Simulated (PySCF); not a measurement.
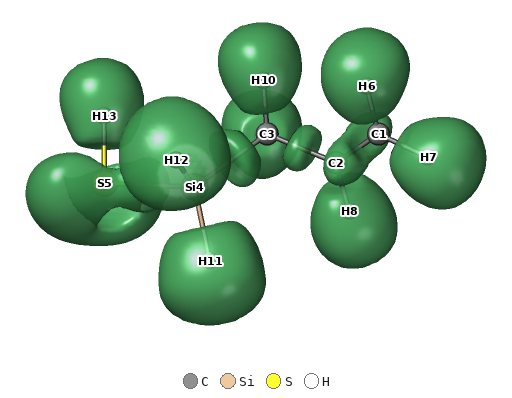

Figure 1: C3H8SSi (SMILES C=CC[SiH2]S). Isosurface of the ELF at 0.8 (green), seen at a tilt. Only the valence region is drawn (cores and ρ < 0.01 e/Å³ removed).

Geometry: GFN2-xTB, dihedral held.

These are results of PBE0/pcSseg-1, SCF density, gas phase, non-relativistic in PySCF, not measurements.

```csv
atom,x (Å),y (Å),z (Å)
C,-1.2672,1.4989,0.6681
C,-1.1669,0.3431,0.0378
C,-0.4217,-0.8385,0.5525
Si,1.2060,-1.0822,-0.4152
S,1.7149,-3.1762,-0.4617
H,-0.8150,1.6575,1.6339
H,-1.8071,2.3326,0.2535
H,-1.6278,0.2116,-0.9323
H,-1.0459,-1.7289,0.4465
H,-0.2066,-0.7091,1.6145
H,1.0738,-0.7661,-1.8291
H,2.3002,-0.3498,0.2161
H,1.5335,-3.4208,0.8277
```

> Identify the bonds, lone pairs and shells in this picture.

The surface consists of two regions between bonded C–C atoms (shared pairs), one region between bonded C–Si atoms (shared pairs), eight regions around hydrogen nuclei and one region on S in which the atom's valence shell and bonds are merged. Along the contacts the grid gives the following. C–C (1.32 Å): the ELF peaks at about 0.95 between the atoms: a multiple bond. C–Si (1.91 Å): the ELF peaks at about 0.95 between the atoms; a covalent bond.

Time and hardware: the PBE0/pcSseg-1 NMR shielding run behind this (13 atoms in its input) took 16 s of wall time on one thread (processor not recorded).
